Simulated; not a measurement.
# quartet AlClOF: levels of theory compared

We compute a comparison of 6 runs (UB3LYP/6-31G*, U-r2SCAN/6-311+G**, UBHLYP/6-311+G**, UBLYP/6-311+G**, UPBE/6-311+G**, UCCSD(T)/6-311+G**) of quartet AlClOF. 

The results are computed with an electronic-structure code.

70 further runs of the same task are left out: 2 that didn't finish, 68 set aside as unsound or not needed. Runs told in other sessions of the task aren't counted.

### 1 The structure to begin with

The species is AlClOF (4 atoms), meant as a quartet with charge 0. SMILES of the parent species: `[O][Al]([F])[Cl]`. The shape is that of a PBE0-D4/def2-TZVP optimisation. That shape belongs to the parent species and isn't relaxed for this state.

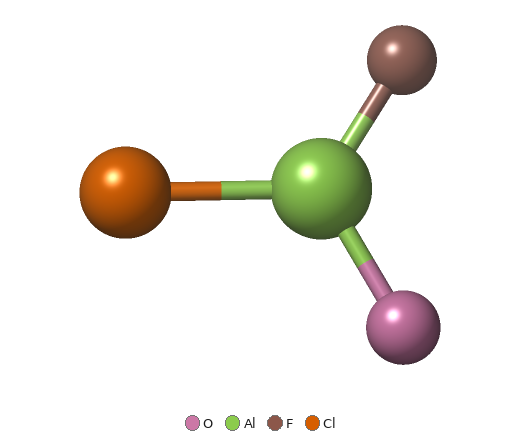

The structure, seen from a chosen angle (oxygen pink, aluminium green, fluorine brown, chlorine orange).

### 2 A single-point energy at UB3LYP/6-31G(d) (Cartesian functions) (run 1)

File job.yaml:

```yaml
crystal:
  periodic: [false, false, false]
  atoms:
    - symbol: O
      position_ang: [0.993300, 0.591700, 1.294800]
    - symbol: Al
      position_ang: [0.061900, -0.095200, 0.016700]
    - symbol: F
      position_ang: [0.278100, -1.671200, -0.348900]
    - symbol: Cl
      position_ang: [-1.277700, 1.114400, -0.982900]
basis:
  gaussian:
    orbitals: "6-31G*"
magnetization:
  spin_polarized: true
  initial_magnetization: 3
hamiltonian:
  xc: {name: B3LYP}
accuracy: high
output: {orbitals: {seedname: orbitals}}
```

The run is started by

```bash
dft run job.yaml --threads 1 --pin off --max-ram 3480MiB --events-out events.jsonl --progress --plain --runs-dir runs
```

Output:

```text
Warning: RAYON_NUM_THREADS=1 ignored (pool sized by the plan → 1); use --threads N
Functional definition: B3LYP
  name "B3LYP"
  parameter a0 = 0.2
  parameter ax = 0.72
  parameter ac = 0.81
  exchange = (1 - a0 - ax)*slater_x + ax*b88_x + a0*exact_x
  correlation = (1 - ac)*vwn_rpa_c + ac*lyp_c
1264 factors; integrals over basis functions are off by at most 3.3e-9 eV
mean field evaluation 1: about -23852.6481 eV, gradient 6.3e1 eV
mean field evaluation 2: about -23598.2511 eV, gradient 1.6e2 eV
mean field evaluation 4: about -23855.1093 eV, gradient 7.1e1 eV
mean field evaluation 8: about -23879.6326 eV, gradient 9.6e-1 eV
mean field evaluation 16: about -23879.7387 eV, gradient 5.2e-2 eV
mean field evaluation 32: about -23879.3908 eV, gradient 5.9e0 eV
mean field -23879.73870202 eV, -877.5642110310 hartree, gradient 2.3e-8 eV, S^2 3.758596; 6 other end points of the search recorded, 0 dependent functions left out
reference -23879.73873641 eV, -877.5642122947 hartree; 25, 22 occupied and 43, 46 virtual orbitals, 1264 factors
Total energy: -23879.73873641 eV, -877.5642122947 hartree
```

Run time: 12 s. Hardware: 1 thread of Arm Neoverse V2, shared host; peak memory 0.28 GiB.

### 3 The energy at U-r2SCAN/6-311+G(d,p) (run 2)

File job.yaml:

```yaml
crystal:
  periodic: [false, false, false]
  atoms:
    - {symbol: O, position_ang: [0.993300, 0.591700, 1.294800]}
    - {symbol: Al, position_ang: [0.061900, -0.095200, 0.016700]}
    - {symbol: F, position_ang: [0.278100, -1.671200, -0.348900]}
    - {symbol: Cl, position_ang: [-1.277700, 1.114400, -0.982900]}
basis:
  gaussian: {orbitals: 6-311+G_st__st_-spherical.json}
hamiltonian: {xc: {name: r2SCAN}}
output: {orbitals: {seedname: orbitals}}
accuracy: high
magnetization: {spin_polarized: true, initial_magnetization: 3}
```

The basis set 6-311+G** is read from a file made from the Basis Set Exchange's data (not shown).

The run is started by

```bash
dft run job.yaml --threads 1 --pin off --max-ram 3480MiB --events-out events.jsonl --progress --plain --runs-dir runs
```

Output, cut to the lines that bear on the results:

```text
Warning: RAYON_NUM_THREADS=1 ignored (pool sized by the plan → 1); use --threads N
Functional definition: r2SCAN
  name "r2SCAN"
[...]
1717 factors; integrals over basis functions are off by at most 4.5e-9 eV
[...]
mean field -23878.35408121 eV, -877.5133271549 hartree, gradient 7.9e-8 eV, S^2 3.760152; 10 other end points of the search recorded, 0 dependent functions left out
reference -23878.35410104 eV, -877.5133278837 hartree; 25, 22 occupied and 79, 82 virtual orbitals, 1717 factors
Total energy: -23878.35410104 eV, -877.5133278837 hartree
```

Wall time 58 s (1 thread of Arm Neoverse V2, shared host); peak memory 0.44 GiB.

Run 3 isn't shown in full; the table further down has it.

### 4 The energy at UBLYP/6-311+G(d,p) (run 4)

File run.yaml:

```yaml
crystal:
  periodic: [false, false, false]
  atoms:
    - {symbol: O, position_ang: [0.993300, 0.591700, 1.294800]}
    - {symbol: Al, position_ang: [0.061900, -0.095200, 0.016700]}
    - {symbol: F, position_ang: [0.278100, -1.671200, -0.348900]}
    - {symbol: Cl, position_ang: [-1.277700, 1.114400, -0.982900]}
basis:
  gaussian:
    orbitals: 6-311+G_st__st_-spherical.json
magnetization:
  spin_polarized: true
  initial_magnetization: 3
hamiltonian:
  xc: {name: BLYP}
accuracy: high
output: {orbitals: {seedname: orbitals}}
```

The basis set 6-311+G** is read from a file made from the Basis Set Exchange's data (not shown).

The run is started by

```bash
dft run run.yaml --threads 1 --pin off --max-ram 3480MiB --events-out events.jsonl --progress --plain --runs-dir runs
```

Output, cut to the lines that bear on the results:

```text
Warning: RAYON_NUM_THREADS=1 ignored (pool sized by the plan → 1); use --threads N
Functional definition: BLYP
  name "BLYP"
[...]
1717 factors; integrals over basis functions are off by at most 4.5e-9 eV
[...]
mean field -23882.09945089 eV, -877.6509669517 hartree, gradient 3.8e-8 eV, S^2 3.755419; 10 other end points of the search recorded, 0 dependent functions left out
reference -23882.09949290 eV, -877.6509684956 hartree; 25, 22 occupied and 79, 82 virtual orbitals, 1717 factors
Total energy: -23882.09949290 eV, -877.6509684956 hartree
```

Run time: 21 s. Hardware: 1 thread of Arm Neoverse V2, shared host; peak memory 0.3 GiB.

Run 5 isn't shown in full; the table further down has it.

### 5 The energy at UCCSD(T)/6-311+G(d,p) (run 6)

File in.yaml:

```yaml
crystal:
  periodic: [false, false, false]
  atoms:
    - {symbol: O, position_ang: [0.993300, 0.591700, 1.294800]}
    - {symbol: Al, position_ang: [0.061900, -0.095200, 0.016700]}
    - {symbol: F, position_ang: [0.278100, -1.671200, -0.348900]}
    - {symbol: Cl, position_ang: [-1.277700, 1.114400, -0.982900]}
basis:
  gaussian: {orbitals: 6-311+G_st__st_-spherical.json}
correlation: {method: ccsd_t, frozen_orbitals: {Al: 5, Cl: 5, F: 1, O: 1}}
scf: {omitted_lower_state_checks: [cluster_reference, increment]}
magnetization: {spin_polarized: true, initial_magnetization: 3}
accuracy: high
```

The basis set 6-311+G** is read from a file made from the Basis Set Exchange's data (not shown).

The run is started by

```bash
dft run in.yaml --threads 1 --pin off --max-ram 3480MiB --events-out events.jsonl --progress --plain --runs-dir runs
```

Output:

```text
Warning: RAYON_NUM_THREADS=1 ignored (pool sized by the plan → 1); use --threads N
[... 18 lines left out ...]
12 core orbitals not correlated: weight in the atoms' cores, before any rotation towards them, 1.000 or more for the frozen orbitals, at most 0.000 for the correlated occupied ones
[... 51 lines left out ...]
Total energy: -23844.56695538 eV, -876.2716731824 hartree
Checks for a lower state left out: cluster_reference, increment
```

Wall time 2.5 min (1 thread of Arm Neoverse V2, shared host); peak memory 1.4 GiB.

### 6 All runs side by side

```tsv
run	level	Cartesian functions	frozen core orbitals	energy (Eh)	HOMO energy (eV)	⟨S²⟩	wall time
1	UB3LYP/6-31G* (Cartesian functions)	yes	–	-877.564212	-3.37	3.759	12 s
2	U-r2SCAN/6-311+G**	no	–	-877.513328	-3.26	3.760	58 s
3	UBHLYP/6-311+G**	no	–	-877.565653	-4.57	3.763	38 s
4	UBLYP/6-311+G**	no	–	-877.650968	-3.04	3.755	21 s
5	UPBE/6-311+G**	no	–	-877.158731	-3.22	3.755	21 s
6	UCCSD(T)/6-311+G**	no	12	-876.271673	–	3.762	2.5 min
```

### 7 Results

| quantity | value |
| --- | --- |
| run 6: total energy | -876.27167 Eh |
| run 6: correlation energy (12 core orbitals frozen) | -562.7 mEh |
| run 6: (T) correction | -15.34 mEh |
| run 6: ⟨S²⟩ of the reference determinant | 3.762 |
| run 6: T1 diagnostic | 0.032 |

In words: Totals of different functionals can't be ranked against each other. All runs together took 5 min, the longest 2.5 min.
